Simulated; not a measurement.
# Geometry relaxation, with input and output: SnSiH6Cl

SnSiH6Cl, multiplicity 2, computed with UKS revPBE/def2-SVP.

The input holds or restrains some coordinates. It belongs to a series of runs on one base structure; here: pulled along the bonds that form and break, towards end A.

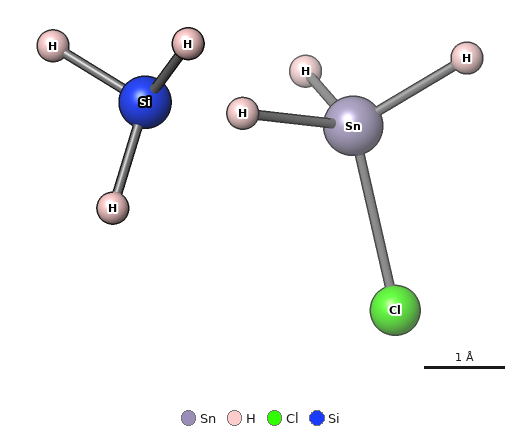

**Figure 1.** The structure as given in the input (ball-and-stick view, seen at a tilt). Sticks mark near contacts. Bond lengths as drawn: Cl–Sn 2.41 Å, H–Si 1.46 Å and H–Sn 1.74 to 1.99 Å.

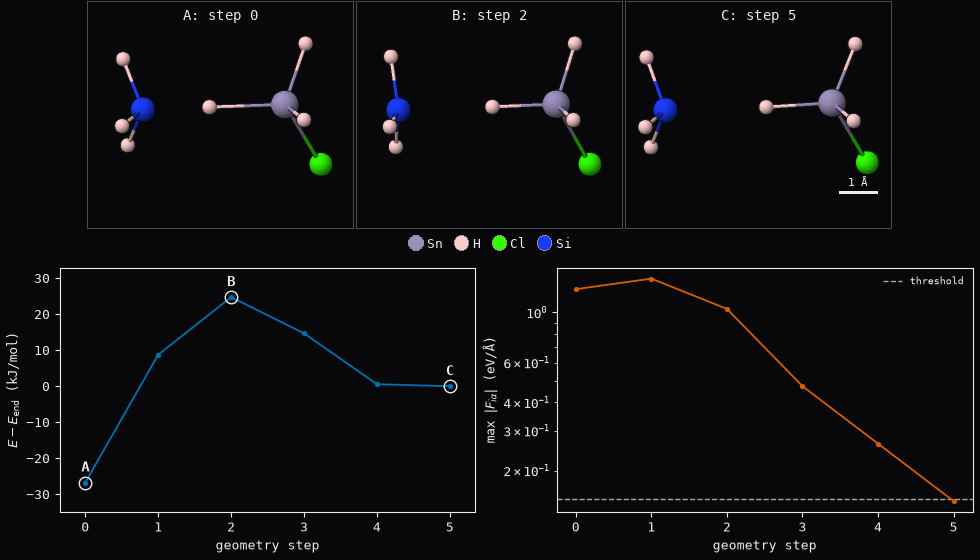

**Figure 2.** Frames of the restrained relaxation (ball-and-stick view, seen at a tilt) above the curves, on which the letters mark them (the first geometry is step 0 here and step 1 in the log).

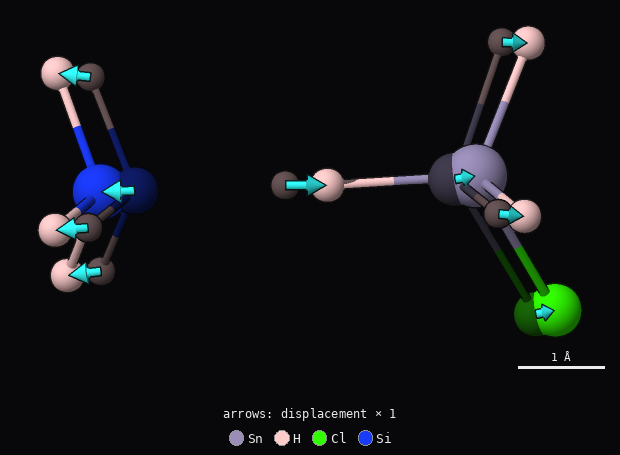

**Figure 3.** Start (faint) and end (solid) with the displacements as teal arrows, at true length (ball-and-stick view, seen at a tilt). The two geometries are laid on each other by the best rigid fit. After 5 geometry steps the energy has risen by 26.7 kJ/mol. The largest force component goes from 1.3 to 0.15 eV/Å. H2 moves most after the best rigid fit: 0.49 Å. Largest moves by element: H 0.49 Å, Si 0.41 Å, Sn 0.25 Å, Cl 0.23 Å. Among the contacts that change: Sn1–H2 1.990 → 1.744 Å, Si6–H7 1.460 → 1.507 Å, Sn1–Cl5 2.408 → 2.393 Å, Sn1–H3 1.740 → 1.731 Å. Among the angles that change: H3–Sn1–Cl5 109.5° → 106.2°, H2–Sn1–H3 109.4° → 112.7°, H2–Sn1–Cl5 109.5° → 106.8°. (Atoms are counted from 1 in the order of the input.)

These pictures come from the run below.

Input file:
```yaml
crystal:
  periodic: [false, false, false]
  atoms:
    - { symbol: Sn, position_ang: [0.0, 0.0, 0.0] }
    - { symbol: H, position_ang: [0.0, 0.0, 1.99] }
    - { symbol: H, position_ang: [1.6408, 0.0, -0.5794] }
    - { symbol: H, position_ang: [-0.8195, 1.4198, -0.5794] }
    - { symbol: Cl, position_ang: [-1.1351, -1.9666, -0.8025] }
    - { symbol: Si, position_ang: [0.0, 0.0, 3.75] }
    - { symbol: H, position_ang: [-0.7436, -1.1581, 4.2374] }
    - { symbol: H, position_ang: [1.3747, -0.0649, 4.2374] }
    - { symbol: H, position_ang: [-0.6311, 1.223, 4.2374] }
magnetization:
  spin_polarized: true
  initial_magnetization: 1
basis:
  gaussian: { orbitals: def2-SVP }
hamiltonian:
  xc: revpbe
relax:
  f_tol: 0.15
  max_steps: 25
  restrain:
    - { distance: [1, 5], at: 2.66, k: 30.0 }
    - { distance: [0, 1], at: 1.74, k: 30.0 }
```

Launch command:
```bash
dft run input.yaml --threads 4 --pin off --max-ram 5120MiB --backend cpu --events-out ev --progress --plain --runs-dir out
```

The program's output:
```
The last accepted step is kept in [file] (removed where the run ends without a failure and the disk answers)
Engine: dft, aarch64-unknown-linux-gnu
Functional definition: revPBE
  parameter kappa = 1.245
  parameter beta = 0.06672455060314922
  exchange = pbe_x(kappa = kappa, mu = beta*pi^2/3)
  correlation = pbe_c(beta = beta)
1030 factors; their error is unknown
mean field evaluation 1: about -26317.8389 eV, gradient 1.3e1 eV
mean field evaluation 2: about -26317.7234 eV, gradient 1.5e1 eV
mean field evaluation 4: about -26319.1302 eV, gradient 9.7e-1 eV
mean field evaluation 8: about -26319.0885 eV, gradient 9.6e-2 eV
mean field evaluation 16: about -26319.0886 eV, gradient 5.9e-5 eV
mean field -26319.08855173 eV, -967.2086645573 hartree, gradient 5.9e-5 eV, S^2 0.752580; 0 other end points of the search recorded, 0 dependent functions left out
the calculation of the forces begins
reference -26319.08860632 eV, -967.2086665632 hartree; 30, 29 occupied and 62, 63 virtual orbitals, 1030 factors
relax step   1: F+E_penalty+E_count = -26319.08855173 eV  Δ(F+E_penalty+E_count) = +0.000e0 eV  max|allowed force component| = 1.267e0 eV/Å  E_restraint = 13.08750000 eV  max|allowed force component, restraints' pulls added| = 3.323e1 eV/Å  Δτ_max = 0.0000 Å  (27 SCF iters, accepted)
  distance H 1 - Si 5 = 1.7600 Å
  distance Sn 0 - H 1 = 1.9900 Å
these checks for a lower state are left out or cut short: starts, cluster_reference, orbital_swaps, neighbouring_geometries, increment
1030 factors; their error is unknown
mean field -26318.72073962 eV, -967.1951477113 hartree, gradient 2.4e-5 eV, S^2 0.753893; 0 other end points of the search recorded, 0 dependent functions left out
the calculation of the forces begins
reference -26318.72079429 eV, -967.1951497205 hartree; 30, 29 occupied and 62, 63 virtual orbitals, 1030 factors
relax step   2: F+E_penalty+E_count = -26318.72073962 eV  Δ(F+E_penalty+E_count) = +3.678e-1 eV  max|allowed force component| = 1.411e0 eV/Å  E_restraint = 4.48266170 eV  max|allowed force component, restraints' pulls added| = 1.675e1 eV/Å  Δτ_max = 0.1949 Å  (32 SCF iters, accepted)
  distance H 1 - Si 5 = 2.1152 Å
  distance Sn 0 - H 1 = 1.7851 Å
these checks for a lower state are left out or cut short: starts, cluster_reference, orbital_swaps, neighbouring_geometries, increment
1030 factors; their error is unknown
mean field evaluation 32: about -26318.5552 eV, gradient 1.6e-5 eV
mean field -26318.55515818 eV, -967.1890627057 hartree, gradient 1.6e-5 eV, S^2 0.754692; 0 other end points of the search recorded, 0 dependent functions left out
the calculation of the forces begins
reference -26318.55521283 eV, -967.1890647141 hartree; 30, 29 occupied and 62, 63 virtual orbitals, 1030 factors
relax step   3: F+E_penalty+E_count = -26318.55515818 eV  Δ(F+E_penalty+E_count) = +1.656e-1 eV  max|allowed force component| = 1.037e0 eV/Å  E_restraint = 0.52131482 eV  max|allowed force component, restraints' pulls added| = 4.701e0 eV/Å  Δτ_max = 0.1950 Å  (31 SCF iters, accepted)
  distance H 1 - Si 5 = 2.4807 Å
  distance Sn 0 - H 1 = 1.6890 Å
these checks for a lower state are left out or cut short: starts, cluster_reference, orbital_swaps, neighbouring_geometries, increment
1030 factors; their error is unknown
mean field -26318.65917258 eV, -967.1928851643 hartree, gradient 2.7e-5 eV, S^2 0.755174; 0 other end points of the search recorded, 0 dependent functions left out
the calculation of the forces begins
reference -26318.65922848 eV, -967.1928872187 hartree; 30, 29 occupied and 62, 63 virtual orbitals, 1030 factors
relax step   4: F+E_penalty+E_count = -26318.65917258 eV  Δ(F+E_penalty+E_count) = -1.040e-1 eV  max|allowed force component| = 4.722e-1 eV/Å  E_restraint = 0.00181773 eV  max|allowed force component, restraints' pulls added| = 3.468e-1 eV/Å  Δτ_max = 0.1949 Å  (27 SCF iters, accepted)
  distance H 1 - Si 5 = 2.6549 Å
  distance Sn 0 - H 1 = 1.7498 Å
these checks for a lower state are left out or cut short: starts, cluster_reference, orbital_swaps, neighbouring_geometries, increment
1030 factors; their error is unknown
mean field -26318.80557049 eV, -967.1982651883 hartree, gradient 2.6e-5 eV, S^2 0.753279; 0 other end points of the search recorded, 0 dependent functions left out
the calculation of the forces begins
reference -26318.80562741 eV, -967.1982672803 hartree; 30, 29 occupied and 62, 63 virtual orbitals, 1030 factors
relax step   5: F+E_penalty+E_count = -26318.80557049 eV  Δ(F+E_penalty+E_count) = -1.464e-1 eV  max|allowed force component| = 2.630e-1 eV/Å  E_restraint = 0.00170487 eV  max|allowed force component, restraints' pulls added| = 3.376e-1 eV/Å  Δτ_max = 0.2000 Å  (32 SCF iters, accepted)
  distance H 1 - Si 5 = 2.6534 Å
  distance Sn 0 - H 1 = 1.7484 Å
these checks for a lower state are left out or cut short: starts, cluster_reference, orbital_swaps, neighbouring_geometries, increment
1030 factors; their error is unknown
mean field -26318.81152462 eV, -967.1984839988 hartree, gradient 5.7e-6 eV, S^2 0.752963; 0 other end points of the search recorded, 0 dependent functions left out
the calculation of the forces begins
reference -26318.81158178 eV, -967.1984860993 hartree; 30, 29 occupied and 62, 63 virtual orbitals, 1030 factors
relax step   6: F+E_penalty+E_count = -26318.81152462 eV  Δ(F+E_penalty+E_count) = -5.954e-3 eV  max|allowed force component| = 1.466e-1 eV/Å  E_restraint = 0.00028493 eV  max|allowed force component, restraints' pulls added| = 1.253e-1 eV/Å  Δτ_max = 0.0539 Å  (30 SCF iters, accepted)
  distance H 1 - Si 5 = 2.6597 Å
  distance Sn 0 - H 1 = 1.7443 Å
1030 factors; their error is unknown
mean field evaluation 64: about -26318.8115 eV, gradient 8.0e-2 eV
mean field -26318.81152462 eV, -967.1984839988 hartree, gradient 5.8e-6 eV, S^2 0.752963; 1 other end points of the search recorded, 0 dependent functions left out
the calculation of the forces begins
reference -26318.81158178 eV, -967.1984860993 hartree; 30, 29 occupied and 62, 63 virtual orbitals, 1030 factors
Total energy: -26318.81158178 eV, -967.1984860993 hartree
Atom 0 at     0.023187     0.039527    -0.245845 Å, force    -0.001285    -0.002162    -0.146579 eV/Å
Atom 1 at    -0.011649    -0.020572     1.497117 Å, force    -0.001465    -0.002525     0.138325 eV/Å
Atom 2 at     1.629928    -0.042590    -0.885138 Å, force     0.003532     0.000004     0.002101 eV/Å
Atom 3 at    -0.851509     1.389706    -0.885366 Å, force    -0.001787     0.003037     0.002114 eV/Å
Atom 4 at    -1.107375    -1.919272    -1.028187 Å, force     0.001330     0.002210     0.002753 eV/Å
Atom 5 at    -0.000726    -0.001319     4.156687 Å, force     0.000235     0.000617     0.115137 eV/Å
Atom 6 at    -0.773306    -1.203484     4.635123 Å, force     0.005287     0.008047    -0.038236 eV/Å
Atom 7 at     1.431698    -0.064193     4.623726 Å, force    -0.008996    -0.000834    -0.037804 eV/Å
Atom 8 at    -0.654049     1.275397     4.622782 Å, force     0.003150    -0.008394    -0.037810 eV/Å
Dipole moment:     0.235107     0.407373     0.200909 e Å
```

Trajectory as extended XYZ (Å, eV, eV/Å), 6 frames, from step=1 to step=6:
```
9
Properties=species:S:1:pos:R:3:forces:R:3 step=1 energy=-26319.08855
Sn    0.0000    0.0000    0.0000   -0.0066  -0.0397  -0.1795
H     0.0000    0.0000    1.9900   -0.0216  -0.0375   1.2673
H     1.6408    0.0000   -0.5794    0.1499  -0.0598  -0.1869
H    -0.8195    1.4198   -0.5794   -0.1351   0.1134  -0.1928
Cl   -1.1351   -1.9666   -0.8025   -0.0075  -0.0127  -0.1445
Si    0.0000    0.0000    3.7500    0.0101   0.0174  -1.1168
H    -0.7436   -1.1581    4.2374   -0.4484  -0.6975   0.1623
H     1.3747   -0.0649    4.2374    0.8420  -0.0351   0.1946
H    -0.6311    1.2230    4.2374   -0.3827   0.7516   0.1964
9
Properties=species:S:1:pos:R:3:forces:R:3 step=2 energy=-26318.72074
Sn    0.0000   -0.0004    0.0100    0.0823   0.1247  -0.5368
H    -0.0003   -0.0005    1.7951   -0.0677  -0.1176   0.9465
H     1.6424   -0.0009   -0.5818   -0.0474  -0.0893  -0.0908
H    -0.8211    1.4209   -0.5818   -0.0590  -0.0767  -0.0947
Cl   -1.1350   -1.9665   -0.8043    0.0723   0.1252  -0.0112
Si    0.0001    0.0002    3.9103    0.0083   0.0145  -1.4112
H    -0.7552   -1.1761    4.2475   -0.6312  -0.9822   0.3786
H     1.3963   -0.0659    4.2480    1.1795  -0.0505   0.4090
H    -0.6410    1.2423    4.2480   -0.5372   1.0520   0.4106
9
Properties=species:S:1:pos:R:3:forces:R:3 step=3 energy=-26318.55516
Sn    0.0052    0.0083   -0.0643    0.0583   0.0928  -0.5027
H    -0.0048   -0.0084    1.6247   -0.0800  -0.1390   1.0370
H     1.6417   -0.0053   -0.5872    0.1445  -0.1010  -0.2600
H    -0.8247    1.4183   -0.5874   -0.1622   0.0792  -0.2619
Cl   -1.1325   -1.9622   -0.8051    0.0303   0.0521  -0.0870
Si    0.0006    0.0010    4.1053   -0.0089  -0.0154  -0.6788
H    -0.7786   -1.2126    4.2672   -0.4306  -0.6698   0.2387
H     1.4404   -0.0676    4.2688    0.8172  -0.0303   0.2569
H    -0.6609    1.2816    4.2689   -0.3685   0.7314   0.2578
9
Properties=species:S:1:pos:R:3:forces:R:3 step=4 energy=-26318.65917
Sn    0.0337    0.0576   -0.1300    0.0081   0.0158  -0.1810
H    -0.0454   -0.0790    1.6127    0.0687   0.1190   0.0975
H     1.6555   -0.0494   -0.7765   -0.1890   0.0707   0.0814
H    -0.8699    1.4087   -0.7767    0.1562  -0.1293   0.0818
Cl   -1.0982   -1.9031   -0.8987   -0.0380  -0.0658  -0.0856
Si    0.0030    0.0052    4.2658   -0.0217  -0.0376  -0.4722
H    -0.7990   -1.2439    4.3883   -0.0185  -0.0281   0.1601
H     1.4840   -0.0654    4.4026    0.0517   0.0053   0.1591
H    -0.6775    1.3225    4.4034   -0.0175   0.0499   0.1589
9
Properties=species:S:1:pos:R:3:forces:R:3 step=5 energy=-26318.80557
Sn    0.0210    0.0357   -0.2207    0.0119   0.0206  -0.1258
H    -0.0121   -0.0213    1.5265   -0.0060  -0.0104   0.1112
H     1.6320   -0.0359   -0.8588   -0.0266  -0.0143   0.0043
H    -0.8466    1.3950   -0.8591    0.0009  -0.0301   0.0042
Cl   -1.1109   -1.9253   -1.0054    0.0193   0.0335   0.0078
Si   -0.0006   -0.0010    4.1798   -0.0157  -0.0278  -0.2630
H    -0.7820   -1.2173    4.5857    0.0042   0.0068   0.0801
H     1.4466   -0.0651    4.5720    0.0224  -0.0002   0.0903
H    -0.6611    1.2884    4.5709   -0.0105   0.0219   0.0909
9
Properties=species:S:1:pos:R:3:forces:R:3 step=6 energy=-26318.81153
Sn    0.0232    0.0395   -0.2458   -0.0013  -0.0022  -0.1466
H    -0.0116   -0.0206    1.4971   -0.0015  -0.0025   0.1383
H     1.6299   -0.0426   -0.8851    0.0035   0.0000   0.0021
H    -0.8515    1.3897   -0.8854   -0.0018   0.0030   0.0021
Cl   -1.1074   -1.9193   -1.0282    0.0013   0.0022   0.0028
Si   -0.0007   -0.0013    4.1567    0.0002   0.0006   0.1151
H    -0.7733   -1.2035    4.6351    0.0053   0.0080  -0.0382
H     1.4317   -0.0642    4.6237   -0.0090  -0.0008  -0.0378
H    -0.6540    1.2754    4.6228    0.0032  -0.0084  -0.0378
```

Results in brief:

```json
{"quantity": "outcome", "value": "converged under the restraints of the input"}
{"quantity": "total energy", "value": "−26318.8116 eV"}
{"quantity": "mean-field energy", "value": "−26318.8116 eV"}
{"quantity": "⟨S²⟩", "value": "0.753"}
{"quantity": "largest force (length of the vector) at the end, held atoms and coordinates included", "value": "0.147 eV/Å"}
{"quantity": "hardware", "value": "4 threads of Arm Neoverse V2, 24 GiB of memory available, shared host"}
{"quantity": "wall time", "value": "10 s (CPU time 38 s)"}
{"quantity": "peak memory", "value": "0.16 GiB"}
```
